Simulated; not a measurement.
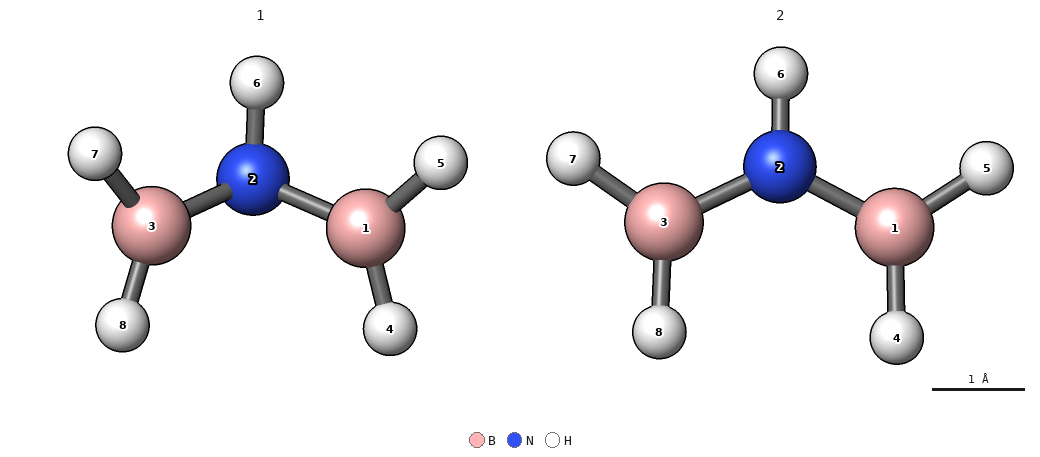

Two geometries of B₂NH₅, drawn at one scale. One is the start of a relaxation, the other its converged end. The picture is a ball-and-stick view, seen at a tilt.

These are results of an electronic-structure code, RKS PBE-D4/def2-SVP, not measurements. Set-up: no spin polarisation; force threshold 0.02 eV/Å; at most 50 steps.

Question: Which geometry has the lower energy?

Answer: Structure 2 is the relaxed one. The run was meant to prepare an end point of a later path (hydrogen shift) calculation, from a guessed geometry; whether the relaxed structure still is that end point isn't judged here. The energy falls by 1.024 eV in 6 geometry steps. Largest force component: 2.8 eV/Å at the start, 0.0061 eV/Å at the end. The largest move after the best rigid fit is that of H7, 0.80 Å. By element the largest moves are H 0.80 Å, N 0.69 Å, B 0.10 Å. Near-neighbour distances that change, for instance: B1–H4 1.137 → 1.214 Å, N2–B3 1.505 → 1.428 Å, B1–N2 1.484 → 1.428 Å, N2–H6 1.061 → 1.026 Å. Bond angles that change, for instance: B1–N2–B3 104.6° → 126.4°, B1–N2–H6 106.7° → 116.8°, B3–N2–H6 108.2° → 116.8°.

Timing: the PBE-D4/def2-SVP relaxation behind this (8 atoms in its input) took 11 s on one thread (processor not recorded). Command: `dft run input.yaml --threads 1 --pin off --max-ram 2048MiB --backend cpu --events-out ev --progress --plain --runs-dir out`. The program was a development build.
